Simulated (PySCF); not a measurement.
CH7ClSi2: geometry relaxation

- system: CH7ClSi2
- method: PBE0-D3(BJ)/def2-SVPD geometry optimisation, gas phase (PySCF 2.14.0)

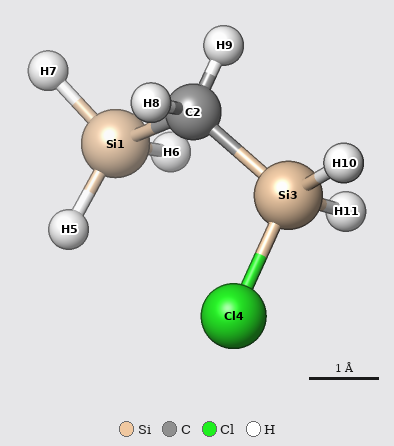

**Figure 1.** The input geometry (ball-and-stick view, seen at a tilt; atoms are numbered from 1 in the order of the input). Bond lengths as drawn: Cl–Si 2.02 Å, C–H 1.09 Å, C–Si 1.90 to 1.91 Å and H–Si 1.46 to 1.47 Å.

Input file:
```
{"job": {"xc": "PBE0", "basis": "def2-SVPD", "d3": "d3bj", "grid": 2, "kind": "geom"}, "charge": 0, "multiplicity": 1}
Si    -1.487033    -0.303282    -0.614372
C     -0.203824     0.026283     0.755954
Si     1.560974     0.403087     0.174741
Cl     2.296267    -1.200052    -0.807513
H     -1.102400    -1.478164    -1.394564
H     -1.572393     0.873457    -1.482684
H     -2.789808    -0.540217     0.014674
H     -0.182379    -0.837320     1.422646
H     -0.550452     0.863275     1.362172
H      2.445544     0.654430     1.313624
H      1.585504     1.538502    -0.744680
```

The first line tells a small driver script what to run in PySCF; the rest is the geometry in Å.

Launched with:
```bash
OMP_NUM_THREADS=1 python <driver script> task.json out
```

The program's output:
```
step   0  E = -1080.76507343  max force = 0.025137
step   1  E = -1080.76867237  max force = 0.005683
step   2  E = -1080.76883477  max force = 0.003080
step   3  E = -1080.76888821  max force = 0.000402
step   4  E = -1080.76889404  max force = 0.000209
optimisation converged
```

Trajectory as extended XYZ (Å, eV, eV/Å), 5 frames, from step=0 to step=4:
```
11
Properties=species:S:1:pos:R:3:forces:R:3 step=0 energy=-29409.11561
Si   -1.4870   -0.3033   -0.6144    0.6281   0.1919   0.7361
C    -0.2038    0.0263    0.7560    0.3242  -0.0284  -0.7751
Si    1.5610    0.4031    0.1747   -1.2926   0.3973   0.8143
Cl    2.2963   -1.2001   -0.8075    0.5100  -1.0900  -0.6943
H    -1.1024   -1.4782   -1.3946    0.1278  -0.4393  -0.3375
H    -1.5724    0.8735   -1.4827   -0.0550   0.4126  -0.3724
H    -2.7898   -0.5402    0.0147   -0.5035  -0.0874   0.1746
H    -0.1824   -0.8373    1.4226    0.0856  -0.3460   0.2055
H    -0.5504    0.8633    1.3622   -0.1305   0.4312   0.2024
H     2.4455    0.6544    1.3136    0.3115   0.1151   0.3909
H     1.5855    1.5385   -0.7447   -0.0055   0.4430  -0.3445
11
Properties=species:S:1:pos:R:3:forces:R:3 step=1 energy=-29409.21354
Si   -1.1019   -0.2240   -0.6346   -0.0365  -0.0037  -0.0215
C     0.1601    0.0978    0.7349    0.0041  -0.0060   0.0448
Si    1.9014    0.4850    0.1805    0.0864  -0.2683  -0.1795
Cl    2.6820   -1.1800   -0.8594   -0.1434   0.2923   0.1822
H    -0.7211   -1.4177   -1.4434    0.0128   0.0089   0.0212
H    -1.1908    0.9631   -1.5398    0.0289  -0.0098   0.0298
H    -2.4501   -0.4603   -0.0320    0.0326   0.0095   0.0015
H     0.1883   -0.7760    1.4091    0.0169   0.0259  -0.0383
H    -0.1954    0.9509    1.3430    0.0343  -0.0182  -0.0508
H     2.8238    0.7344    1.3237   -0.0267  -0.0123  -0.0067
H     1.9361    1.6338   -0.7681   -0.0094  -0.0181   0.0175
11
Properties=species:S:1:pos:R:3:forces:R:3 step=2 energy=-29409.21796
Si   -1.0986   -0.2250   -0.6340   -0.0171  -0.0024  -0.0123
C     0.1605    0.0958    0.7347   -0.0238  -0.0105   0.0399
Si    1.8957    0.4833    0.1778    0.0836  -0.1584  -0.1158
Cl    2.6689   -1.1716   -0.8598   -0.0645   0.1454   0.0870
H    -0.7149   -1.4204   -1.4373    0.0021  -0.0021   0.0047
H    -1.1748    0.9633   -1.5362    0.0097   0.0023   0.0008
H    -2.4465   -0.4552   -0.0323    0.0006   0.0030  -0.0012
H     0.1908   -0.7769    1.4083    0.0125   0.0026  -0.0048
H    -0.1911    0.9509    1.3394    0.0044   0.0074  -0.0122
H     2.8162    0.7301    1.3214   -0.0030   0.0033   0.0082
H     1.9263    1.6328   -0.7681   -0.0045   0.0094   0.0057
11
Properties=species:S:1:pos:R:3:forces:R:3 step=3 energy=-29409.21941
Si   -1.0986   -0.2265   -0.6333    0.0111   0.0048   0.0066
C     0.1604    0.0927    0.7363   -0.0158  -0.0059   0.0078
Si    1.8946    0.4803    0.1747    0.0148  -0.0207  -0.0193
Cl    2.6648   -1.1610   -0.8639    0.0028   0.0024  -0.0027
H    -0.7166   -1.4264   -1.4305   -0.0044  -0.0047  -0.0019
H    -1.1611    0.9610   -1.5374   -0.0009   0.0000  -0.0074
H    -2.4491   -0.4470   -0.0350   -0.0069   0.0018  -0.0030
H     0.1925   -0.7786    1.4109    0.0050  -0.0018   0.0070
H    -0.1877    0.9512    1.3376   -0.0046   0.0072   0.0031
H     2.8137    0.7265    1.3199    0.0009   0.0056   0.0046
H     1.9196    1.6347   -0.7654   -0.0020   0.0112   0.0052
11
Properties=species:S:1:pos:R:3:forces:R:3 step=4 energy=-29409.21957
Si   -1.0984   -0.2269   -0.6327    0.0076   0.0019   0.0047
C     0.1604    0.0916    0.7374   -0.0062  -0.0059   0.0016
Si    1.8949    0.4790    0.1739   -0.0030   0.0073   0.0013
Cl    2.6658   -1.1577   -0.8689    0.0066  -0.0107  -0.0100
H    -0.7198   -1.4300   -1.4270   -0.0033  -0.0028   0.0002
H    -1.1563    0.9583   -1.5404    0.0004  -0.0012  -0.0042
H    -2.4510   -0.4419   -0.0366   -0.0036   0.0026  -0.0019
H     0.1927   -0.7790    1.4131    0.0022   0.0011   0.0033
H    -0.1867    0.9514    1.3377   -0.0016   0.0023   0.0005
H     2.8137    0.7251    1.3195    0.0013   0.0007   0.0008
H     1.9171    1.6372   -0.7621   -0.0005   0.0049   0.0037
```

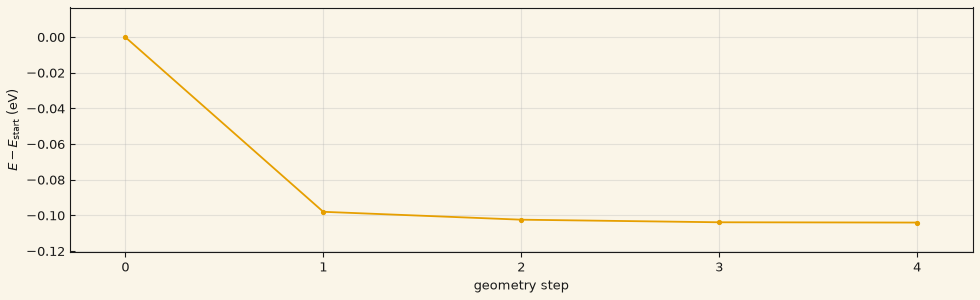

**Figure 2.** Progress of the relaxation, step by step (steps are counted from 0).

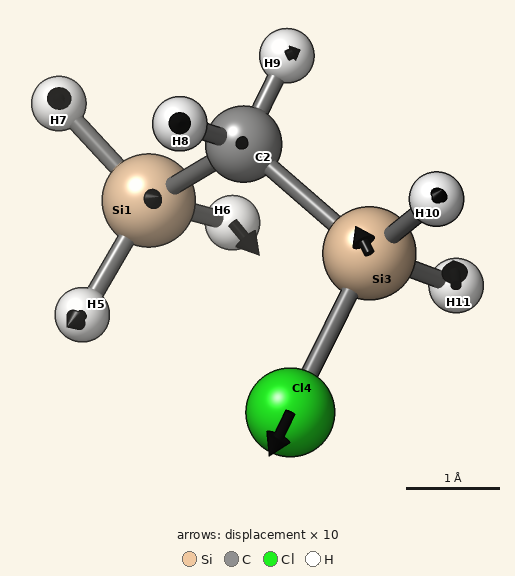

**Figure 3.** The starting structure with the displacements as black arrows, magnified 10 times (ball-and-stick view, seen at a tilt). The two geometries are laid on each other by the best rigid fit. Over 4 geometry steps the energy falls by 0.104 eV. Largest force component: 1.3 eV/Å at the start, 0.011 eV/Å at the end. Cl4 moves most after the best rigid fit: 0.055 Å. By element the largest moves are Cl 0.055 Å, H 0.049 Å, Si 0.036 Å, C 0.012 Å. Distances before and after: Si3–Cl4 2.019 → 2.088 Å, C2–Si3 1.896 → 1.864 Å, Si1–H5 1.462 → 1.491 Å, Si1–H7 1.466 → 1.494 Å. (Atoms are counted from 1 in the order of the input.)

Key numbers:

- outcome: converged
- total energy: −1080.768894 hartree
- dipole moment: 2.11 D
- point group: C1
- hardware: 1 CPU thread, shared host
- wall time: 81 s
- peak memory: 0.61 GiB

Hardware used: one thread of Arm Neoverse N1. The machine was shared with other jobs.
